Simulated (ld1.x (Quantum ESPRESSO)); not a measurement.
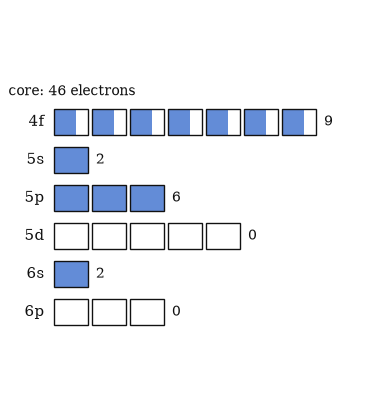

The valence shells of the reference configuration: a box for each of the 2l + 1 orbitals, shaded by the share of the shell that is filled, with the electron count at the right.

# Tb: pseudopotential generation

Terbium (Tb, Z = 65), core [Kr] 4d10, reference valence 4f9 5s2 5p6 5d0 6s2 6p0, valence charge 19. Level asked for: TM potential, revPBE, scalar-relativistic, made with ld1.x (Quantum ESPRESSO) 7.5.

## Input
```
 &input
   title='Tb', zed=65., rel=1, dft='REVPBE', iswitch=3,
   config='[Xe] 4f9 5d0 6s2 6p0',
   nld=4, rlderiv=2.35, eminld=-5.0, emaxld=5.0, deld=0.02
 /
 &inputp
   pseudotype=2, tm=.true., lloc=2,
   nlcc=.true., rcore=0.60,
   file_pseudopw='Tb.UPF', file_wfcaegen='ae.wfc', file_wfcncgen='nc.wfc', file_beta='beta', file_chi='chi'
 /
4
5S  1  0   2.00   0.00  1.60  1.60  0.0
5P  2  1   6.00   0.00  1.80  1.80  0.0
4F  4  3   9.00   0.00  1.10  1.10  0.0
5D  3  2   0.00   0.00  2.15  2.15  0.0
 &test
   configts(1)='4f9 5s2 5p6 5d0 6s2 6p0'
 /
```

Run as:
```bash
ld1.x < Tb.in > Tb.out
```

## Output
```
     Program LD1 v.7.5
     --------------------------- All-electron run ----------------------------

     Tb
     scalar relativistic calculation

     atomic number is 65.00
     dft =REVPBE   lsd =0 sic =0 latt =0  beta=0.20 tr2=1.0E-14
     Exchange-correlation= REVPBE
                           (   1   4   4   4   0   0   0)
     mesh =1263 r(mesh) =  99.54529 a.u. xmin = -7.00 dx = 0.01250
     1 Ry =  13.60569312 eV, c = 137.03599908

     n l     nl                  e(Ry)          e(Ha)          e(eV)
     1 0     1S 1( 2.00)     -3811.9147     -1905.9574    -51863.7419
     2 0     2S 1( 2.00)      -631.8932      -315.9466     -8597.3446
     2 1     2P 1( 6.00)      -561.4132      -280.7066     -7638.4162
     3 0     3S 1( 2.00)      -140.1531       -70.0765     -1906.8797
     3 1     3P 1( 6.00)      -118.4230       -59.2115     -1611.2275
     4 0     4S 1( 2.00)       -27.7601       -13.8801      -377.6958
     4 1     4P 1( 6.00)       -20.6084       -10.3042      -280.3921
     3 2     3D 1(10.00)       -90.1425       -45.0712     -1226.4512
     5 0     5S 1( 2.00)        -3.4899        -1.7450       -47.4829
     5 1     5P 1( 6.00)        -1.8248        -0.9124       -24.8282
     4 2     4D 1(10.00)       -10.7985        -5.3992      -146.9209
     4 3     4F 1( 9.00)        -0.2209        -0.1104        -3.0051
     5 2     5D 1( 0.00)        -0.0921        -0.0460        -1.2526
     6 0     6S 1( 2.00)        -0.2686        -0.1343        -3.6548
     6 1     6P 1( 0.00)        -0.0859        -0.0429        -1.1687

     final scf error:  7.8E-16 reached in  29 iterations

     Etot =  -23418.492035 Ry,  -11709.246017 Ha, -318624.816025 eV

     Ekin =   25207.858505 Ry,   12603.929253 Ha,  342970.387109 eV
     Encl =  -57233.207447 Ry,  -28616.603724 Ha, -778697.456969 eV
     Eh   =    9119.211001 Ry,    4559.605501 Ha,  124073.186404 eV
     Exc  =    -512.354094 Ry,    -256.177047 Ha,   -6970.932569 eV

     normalization and overlap integrals

     s(1S/1S) =  1.000000  <r> =   0.0215  <r2> =    0.0006  r(max) =   0.0136
     s(2S/2S) =  1.000000  <r> =   0.0915  <r2> =    0.0099  r(max) =   0.0772
     s(2P/2P) =  1.000000  <r> =   0.0809  <r2> =    0.0080  r(max) =   0.0632
     s(3S/3S) =  1.000000  <r> =   0.2393  <r2> =    0.0654  r(max) =   0.2205
     s(3P/3P) =  1.000000  <r> =   0.2381  <r2> =    0.0657  r(max) =   0.2150
     s(4S/4S) =  1.000000  <r> =   0.5414  <r2> =    0.3308  r(max) =   0.5031
     s(4P/4P) =  1.000000  <r> =   0.5736  <r2> =    0.3743  r(max) =   0.5289
     s(3D/3D) =  1.000000  <r> =   0.2165  <r2> =    0.0551  r(max) =   0.1761
     s(5S/5S) =  1.000000  <r> =   1.3268  <r2> =    1.9827  r(max) =   1.1772
     s(5P/5P) =  1.000000  <r> =   1.5719  <r2> =    2.8172  r(max) =   1.3507
     s(4D/4D) =  1.000000  <r> =   0.6237  <r2> =    0.4517  r(max) =   0.5491
     s(4F/4F) =  1.000001  <r> =   0.9097  <r2> =    1.1631  r(max) =   0.5561
     s(5D/5D) =  1.000000  <r> =   3.5057  <r2> =   15.9684  r(max) =   2.1183
     s(6S/6S) =  1.000000  <r> =   4.1886  <r2> =   20.0072  r(max) =   3.5364
     s(6P/6P) =  1.000000  <r> =   6.0718  <r2> =   42.7826  r(max) =   4.8337

     ------------------------ End of All-electron run ------------------------

     --------------------- Generating NC pseudopotential ---------------------

      Generating local pot.: lloc=2, matching radius rcloc =   2.1500

      Computing core charge for nlcc:

       r > 0.61 : true rho core
       r < 0.61 : rho core = a sin(br)/r    a=  85.72  b=   3.92

      Integrated core pseudo-charge :  23.52

      Wfc   5S  rcut= 1.609  Using Troullier-Martins method

      Wfc   5P  rcut= 1.778  Using Troullier-Martins method

      Wfc   4F  rcut= 1.106  Using Troullier-Martins method

       Warning: n=2, l=0 expected 1 nodes, found 2
       Setting wfc to zero for this iteration
       (This warning will only be printed once per wavefunction)

     ------------------- End of pseudopotential generation -------------------

     --------------------------- All-electron run ----------------------------

     Tb
     scalar relativistic calculation

     atomic number is 65.00
     dft =REVPBE   lsd =0 sic =0 latt =0  beta=0.20 tr2=1.0E-14
     Exchange-correlation= REVPBE
                           (   1   4   4   4   0   0   0)
     mesh =1263 r(mesh) =  99.54529 a.u. xmin = -7.00 dx = 0.01250
     1 Ry =  13.60569312 eV, c = 137.03599908

     n l     nl                  e(Ry)          e(Ha)          e(eV)
     1 0     1S 1( 2.00)     -3811.9147     -1905.9574    -51863.7419
     2 0     2S 1( 2.00)      -631.8932      -315.9466     -8597.3446
     2 1     2P 1( 6.00)      -561.4132      -280.7066     -7638.4162
     3 0     3S 1( 2.00)      -140.1531       -70.0765     -1906.8797
     3 1     3P 1( 6.00)      -118.4230       -59.2115     -1611.2275
     4 0     4S 1( 2.00)       -27.7601       -13.8801      -377.6958
     4 1     4P 1( 6.00)       -20.6084       -10.3042      -280.3921
     3 2     3D 1(10.00)       -90.1425       -45.0712     -1226.4512
     5 0     5S 1( 2.00)        -3.4899        -1.7450       -47.4829
     5 1     5P 1( 6.00)        -1.8248        -0.9124       -24.8282
     4 2     4D 1(10.00)       -10.7985        -5.3992      -146.9209
     4 3     4F 1( 9.00)        -0.2209        -0.1104        -3.0051
     5 2     5D 1( 0.00)        -0.0921        -0.0460        -1.2526
     6 0     6S 1( 2.00)        -0.2686        -0.1343        -3.6548
     6 1     6P 1( 0.00)        -0.0859        -0.0429        -1.1687

     final scf error:  7.8E-16 reached in  29 iterations

     Etot =  -23418.492035 Ry,  -11709.246017 Ha, -318624.816025 eV

     Ekin =   25207.858505 Ry,   12603.929253 Ha,  342970.387109 eV
     Encl =  -57233.207447 Ry,  -28616.603724 Ha, -778697.456969 eV
     Eh   =    9119.211001 Ry,    4559.605501 Ha,  124073.186404 eV
     Exc  =    -512.354094 Ry,    -256.177047 Ha,   -6970.932569 eV

     normalization and overlap integrals

     s(1S/1S) =  1.000000  <r> =   0.0215  <r2> =    0.0006  r(max) =   0.0136
     s(2S/2S) =  1.000000  <r> =   0.0915  <r2> =    0.0099  r(max) =   0.0772
     s(2P/2P) =  1.000000  <r> =   0.0809  <r2> =    0.0080  r(max) =   0.0632
     s(3S/3S) =  1.000000  <r> =   0.2393  <r2> =    0.0654  r(max) =   0.2205
     s(3P/3P) =  1.000000  <r> =   0.2381  <r2> =    0.0657  r(max) =   0.2150
     s(4S/4S) =  1.000000  <r> =   0.5414  <r2> =    0.3308  r(max) =   0.5031
     s(4P/4P) =  1.000000  <r> =   0.5736  <r2> =    0.3743  r(max) =   0.5289
     s(3D/3D) =  1.000000  <r> =   0.2165  <r2> =    0.0551  r(max) =   0.1761
     s(5S/5S) =  1.000000  <r> =   1.3268  <r2> =    1.9827  r(max) =   1.1772
     s(5P/5P) =  1.000000  <r> =   1.5719  <r2> =    2.8172  r(max) =   1.3507
     s(4D/4D) =  1.000000  <r> =   0.6237  <r2> =    0.4517  r(max) =   0.5491
     s(4F/4F) =  1.000001  <r> =   0.9097  <r2> =    1.1631  r(max) =   0.5561
     s(5D/5D) =  1.000000  <r> =   3.5057  <r2> =   15.9684  r(max) =   2.1183
     s(6S/6S) =  1.000000  <r> =   4.1886  <r2> =   20.0072  r(max) =   3.5364
     s(6P/6P) =  1.000000  <r> =   6.0718  <r2> =   42.7826  r(max) =   4.8337

     ------------------------ End of All-electron run ------------------------

     Computing logarithmic derivative in   2.35580

       Warning: n=4, l=3 expected 0 nodes, found 1
       Setting wfc to zero for this iteration
       (This warning will only be printed once per wavefunction)

       Warning: n=1, l=0 expected 0 nodes, found 1
       Setting wfc to zero for this iteration
       (This warning will only be printed once per wavefunction)

       Warning: n=2, l=1 expected 0 nodes, found 1
       Setting wfc to zero for this iteration
       (This warning will only be printed once per wavefunction)

 %%%%%%%%%%%%%%%%%%%%%%%%%%%%%%%%%%%%%%%%%%%%%%%%%%%%%%%%%%%%%%%%%%%%%%%%%%%%%%
     Error in routine run_pseudo (1):
     Errors in PS-KS equation
 %%%%%%%%%%%%%%%%%%%%%%%%%%%%%%%%%%%%%%%%%%%%%%%%%%%%%%%%%%%%%%%%%%%%%%%%%%%%%%

     stopping ...
```

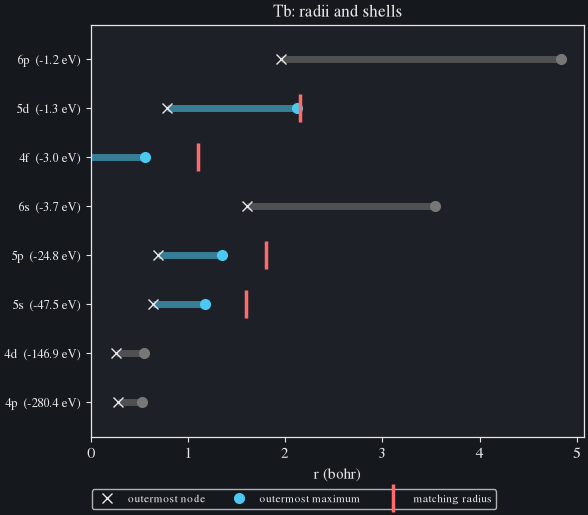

Outer shells of the all-electron reference atom: each bar runs from the outermost node (or the nucleus) to the outermost maximum of u(r); the tick is the radius chosen for the pseudo-wave. Shells without a tick have no pseudo-wave of their own. Levels, nodes and maxima are from ld1.x, scalar-relativistic.

- Radii against the shells: 5s: 1.60 bohr, outside the maximum; 5p: 1.80 bohr, outside the maximum; 4f: 1.10 bohr, outside the maximum; 5d: 2.15 bohr, outside the maximum.

## What the run reported

```
 quantity                      value
  outcome        ended with an error
 hardware  1 CPU thread, shared host
wall time                      1.1 s
```

## What went wrong

The generator stopped with the message “run_pseudo: Errors in PS-KS equation”. In words: the pseudo-atom solver did not find the valence states with the expected number of nodes, which is the usual sign of a ghost state.
